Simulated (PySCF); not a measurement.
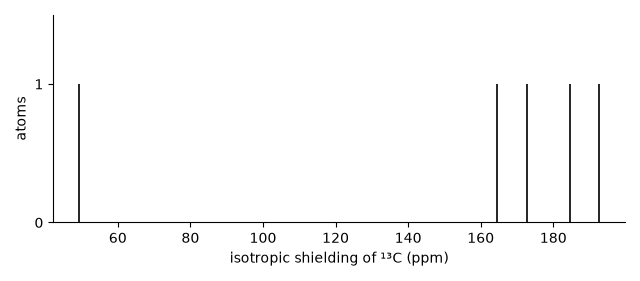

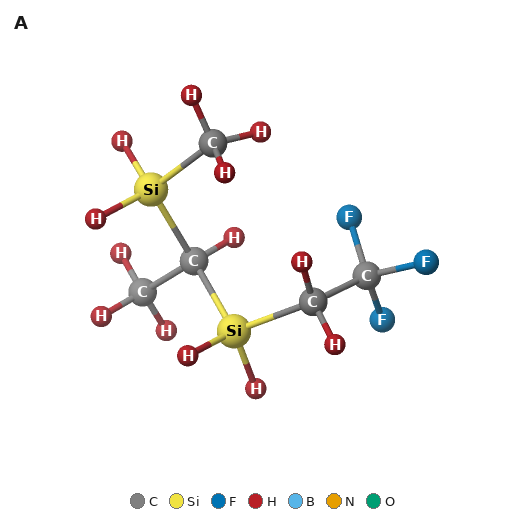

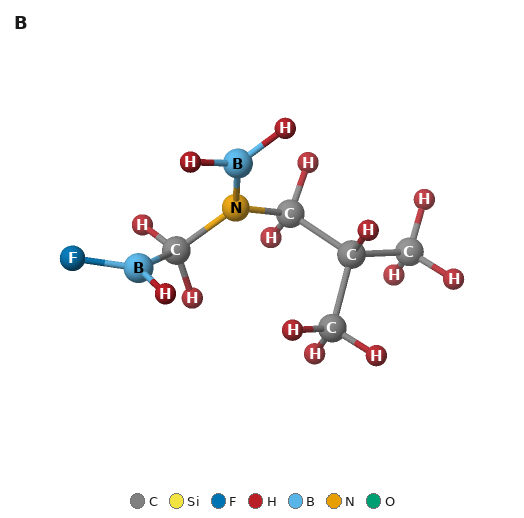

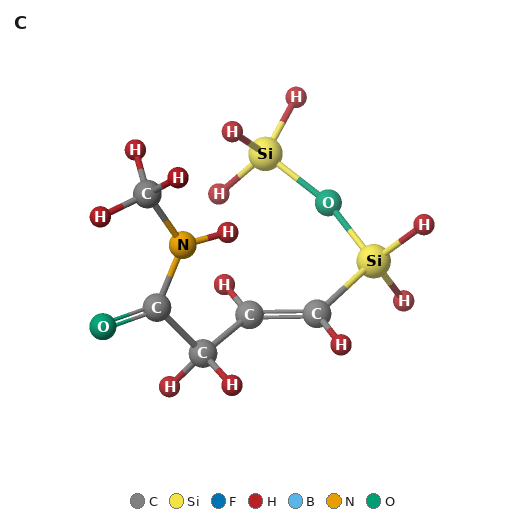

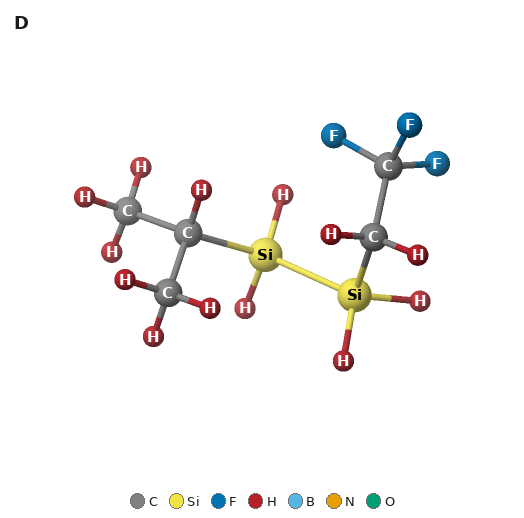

The sticks are computed shieldings of one of the molecules, for one fixed geometry (GFN2-xTB) with near-equal lines merged to their mean. Low shielding means a high chemical shift. Method: GIAO PBE0/pcSseg-1 NMR shielding, non-relativistic, gas phase (PySCF 2.14.0).

**Match the spectrum to a structure.**

A, `C[SiH2][C@H](C)[SiH2]CC(F)(F)F`. Its 5 C atoms give lines at 49.3, 164.5, 172.7, 184.6, 192.6 ppm.

The geometry is semi-empirical. Around B, Si such bond lengths and angles can be off by a tenth of an ångström or more and by several degrees, and values that hang on the shape move with them.

Cost: 4 timed runs behind this (PBE0/pcSseg-1 NMR shielding; inputs of 23 atoms) needed 86 s to 2 min of wall time each, on one thread of Arm Neoverse N1. The hosts were shared with other jobs.
